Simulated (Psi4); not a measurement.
# C3H8S2 (methyl ethyl disulfide) at MP3/cc-pVDZ

What is the vertical ionisation energy of C3H8S2 (methyl ethyl disulfide) at MP3/cc-pVDZ? 

The calculation is run with Psi4 1.11.

2 further runs of the same task are left out: 2 set aside as unsound or not needed.

## 1. The structure to begin with

The species is C3H8S2 (13 atoms), meant as a singlet with charge 0. As SMILES, `CCSSC`. The coordinates come from a PBE0-D4/def2-TZVP relaxation. This is one conformer, not always the lowest.

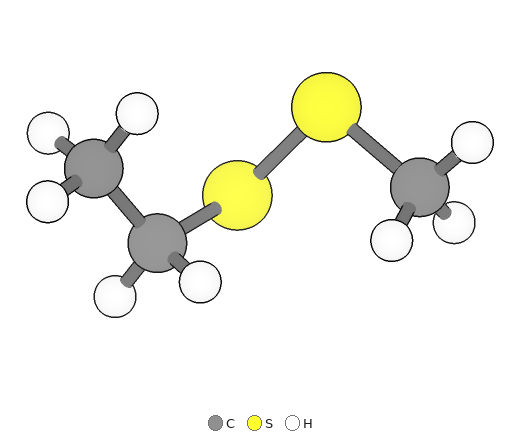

Viewed from a chosen angle; carbon grey, sulfur yellow, hydrogen white.

## 2. The energy at MP3/cc-pVDZ

File calc.dat:

```
memory 1600 MB

molecule mol {
  C
  C 1 r2
  S 2 r3 1 a3
  S 3 r4 2 a4 1 d4
  C 4 r5 3 a5 2 d5
  H 1 r6 2 a6 3 d6
  H 1 r7 6 a7 2 d7
  H 1 r8 7 a8 6 d8
  H 2 r9 1 a9 7 d9
  H 2 r10 9 a10 1 d10
  H 5 r11 4 a11 3 d11
  H 5 r12 11 a12 4 d12
  H 5 r13 12 a13 11 d13

  r2 = 1.511871
  r3 = 1.815974
  a3 = 114.1145
  r4 = 2.028166
  a4 = 103.83494
  d4 = 64.96643
  r5 = 1.80521
  a5 = 103.1536
  d5 = 86.40509
  r6 = 1.091844
  a6 = 110.52063
  d6 = -60.3309
  r7 = 1.091572
  a7 = 108.17897
  d7 = -121.69627
  r8 = 1.093556
  a8 = 108.4913
  d8 = 116.99946
  r9 = 1.095016
  a9 = 111.48145
  d9 = -56.8113
  r10 = 1.092291
  a10 = 107.1112
  d10 = 122.54643
  r11 = 1.092578
  a11 = 106.26289
  d11 = 176.74428
  r12 = 1.089199
  a12 = 109.43011
  d12 = 119.34807
  r13 = 1.08973
  a13 = 110.28344
  d13 = -119.85393
  symmetry c1
}

set {
  puream          true
  e_convergence   1e-09
  d_convergence   1e-08
  scf_type        pk
  num_frozen_docc 13
  mp_type         conv
}

energy_value, wavefunction = energy("mp3/cc-pVDZ", return_wfn=True)
```

On the command line:

```bash
$ psi4 -n 1 calc.dat calc.out
```

calc.out:

```text
[...]
  Running in c1 symmetry.
[...]
  Nuclear repulsion =  299.650473019463959
[...]
  Multiplicity = 1
[...]
  Nalpha       = 29
  Nbeta        = 29
[...]
    Number of basis functions: 118
[...]
   @RHF iter   1:  -913.22129597945491   -4.37685e-01   3.28958e-03 ADIIS/DIIS
[...]
   @RHF iter  12:  -913.33070194857510   -8.86757e-12   4.09275e-09 DIIS
[...]
    Orbital Energies [Eh]
    ---------------------
    Doubly Occupied:
       1A    -91.963642     2A    -91.961097     3A    -11.265724
       4A    -11.262788     5A    -11.228263     6A     -8.967056
       7A     -8.964644     8A     -6.649001     9A     -6.646908
      10A     -6.646537    11A     -6.644780    12A     -6.644372
      13A     -6.642368    14A     -1.099719    15A     -1.038946
      16A     -0.948271    17A     -0.862242    18A     -0.769410
      19A     -0.634664    20A     -0.605429    21A     -0.590604
      22A     -0.581602    23A     -0.550186    24A     -0.514557
      25A     -0.510091    26A     -0.470683    27A     -0.433868
      28A     -0.352885    29A     -0.344571
[...]
  @RHF Final Energy:  -913.33070194857510
   => Energetics <=
    Nuclear Repulsion Energy =            299.6504730194639592
    One-Electron Energy =               -1854.3725319462621428
    Two-Electron Energy =                 641.3913569782230297
    Total Energy =                       -913.3307019485750970
[...]
 Multipole Moments:
 ------------------------------------------------------------------------------------
     Multipole            Electronic (a.u.)      Nuclear  (a.u.)        Total (a.u.)
 ------------------------------------------------------------------------------------
 L = 1.  Multiply by 2.5417464519 to convert [e a0] to [Debye]
 Dipole X            :         -1.3876825            1.7739798            0.3862973
 Dipole Y            :         -6.1532678            6.9356723            0.7824045
 Dipole Z            :          1.9133596           -1.7855585            0.1278011
 Magnitude           :                                                    0.8818818
[...]
	SCS-MP2 Total Energy (a.u.)        :  -914.02774165408925
	SOS-MP2 Total Energy (a.u.)        :  -914.02548459451543
[...]
	SOS-PI-MP2 Total Energy (a.u.)     :  -914.07892941343403
[...]
	MP2 Total Energy (a.u.)            :  -914.03225577323667
[...]
	SCS-MP3 Total Energy (a.u.)        :  -914.04282565254152
[...]
	MP3 Total Energy (a.u.)            :  -914.09259176704586
[...]
```

Wall time 63 s (1 thread of Intel Xeon Platinum 8259CL at 2.50GHz (Skylake/Cascade Lake), shared host); peak memory 1.4 GiB.

## 3. The doublet cation, same level

File c3h8s2.inp:

```
memory 1.6 GB

molecule system {
  1 2
  C
  C 1 1.511871
  S 2 1.815974 1 114.1145
  S 3 2.028166 2 103.83494 1 64.96643
  C 4 1.80521 3 103.1536 2 86.40509
  H 1 1.091844 2 110.52063 3 -60.3309
  H 1 1.091572 6 108.17897 2 -121.69627
  H 1 1.093556 7 108.4913 6 116.99946
  H 2 1.095016 1 111.48145 7 -56.8113
  H 2 1.092291 9 107.1112 1 122.54643
  H 5 1.092578 4 106.26289 3 176.74428
  H 5 1.089199 11 109.43011 4 119.34807
  H 5 1.08973 12 110.28344 11 -119.85393
  symmetry c1
  no_reorient
  no_com
}

set basis cc-pVDZ
set reference uhf
set puream true
set e_convergence 1e-09
set d_convergence 1e-08
set scf_type pk
set num_frozen_docc 13
set maxiter 100
set mp_type conv

E, wfn = energy("mp3", return_wfn=True)
```

On the command line:

```bash
$ psi4 -i c3h8s2.inp -o c3h8s2.out -n 1
```

c3h8s2.out:

```text
[...]
  Running in c1 symmetry.
[...]
  Nuclear repulsion =  299.650473019463959
[...]
  Multiplicity = 2
[...]
  Nalpha       = 29
  Nbeta        = 28
[...]
    Number of basis functions: 118
[...]
   @UHF iter   1:  -912.88653721265018   -1.02926e-01   3.66461e-03 DIIS/ADIIS
[...]
   @UHF iter  22:  -913.03679495660481   -1.19371e-11   7.33566e-09 DIIS
[...]
   @S^2 Observed:                7.655334781E-01
[...]
    Orbital Energies [Eh]
    ---------------------
    Alpha Occupied:
       1A    -92.288396     2A    -92.179532     3A    -11.477529
       4A    -11.456913     5A    -11.388830     6A     -9.289499
       7A     -9.184634     8A     -6.984243     9A     -6.966851
      10A     -6.964299    11A     -6.865897    12A     -6.863811
      13A     -6.861385    14A     -1.361270    15A     -1.250844
      16A     -1.155002    17A     -1.078122    18A     -0.984078
      19A     -0.841759    20A     -0.828152    21A     -0.794598
      22A     -0.774603    23A     -0.768808    24A     -0.720166
      25A     -0.700272    26A     -0.689400    27A     -0.666251
      28A     -0.626910    29A     -0.561978
    Alpha Virtual:
[...]
  @UHF Final Energy:  -913.03679495660481
   => Energetics <=
    Nuclear Repulsion Energy =            299.6504730194639592
    One-Electron Energy =               -1841.1879553037501864
    Two-Electron Energy =                 628.5006873276813621
    Total Energy =                       -913.0367949566048082
  UHF NO Occupations:
  HONO-2 :   27  A 1.9982802
  HONO-1 :   28  A 1.9954183
[...]
 Multipole Moments:
 ------------------------------------------------------------------------------------
     Multipole            Electronic (a.u.)      Nuclear  (a.u.)        Total (a.u.)
 ------------------------------------------------------------------------------------
 L = 1.  Multiply by 2.5417464519 to convert [e a0] to [Debye]
 Dipole X            :         -0.5631237            1.7739798            1.2108560
 Dipole Y            :         -6.7261800            6.9356723            0.2094923
 Dipole Z            :          2.1477352           -1.7855585            0.3621767
 Magnitude           :                                                    1.2811055
[...]
	SCS-MP2 Total Energy (a.u.)        :  -913.70650501185173
	SOS-MP2 Total Energy (a.u.)        :  -913.70479634182209
[...]
	SOS-PI-MP2 Total Energy (a.u.)     :  -913.75618106376191
[...]
	MP2 Total Energy (a.u.)            :  -913.70992235191102
[...]
	SCS-MP3 Total Energy (a.u.)        :  -913.72213954917424
[...]
	MP3 Total Energy (a.u.)            :  -913.77246050120118
[...]
```

It took 87 s on 1 thread of Intel Xeon Platinum 8259CL at 2.50GHz (Skylake/Cascade Lake), shared host; peak memory 1.4 GiB.

## 4. Summary of results

At MP3/cc-pVDZ, 13 core orbitals frozen:

| quantity | value |
| --- | --- |
| singlet C3H8S2: total energy | -914.09259 Eh |
| singlet C3H8S2: HOMO energy (Hartree–Fock orbitals) | -9.38 eV |
| singlet C3H8S2: LUMO energy (Hartree–Fock orbitals) | 4.15 eV |
| singlet C3H8S2: HOMO–LUMO gap (Hartree–Fock orbitals) | 13.53 eV |
| singlet C3H8S2: correlation energy (13 core orbitals frozen) | -761.9 mEh |
| doublet cation: total energy | -913.77246 Eh |
| doublet cation: HOMO energy (Hartree–Fock orbitals) (highest over α and β) | -15.25 eV |
| doublet cation: LUMO energy (Hartree–Fock orbitals) (lowest over α and β) | -6.54 eV |
| doublet cation: correlation energy (13 core orbitals frozen) | -735.7 mEh |
| doublet cation: ⟨S²⟩ of the reference determinant | 0.766 |
| vertical ionisation energy (to the doublet cation) | 8.711 eV |

Removing an electron at fixed nuclei costs 8.71 eV (841 kJ/mol).
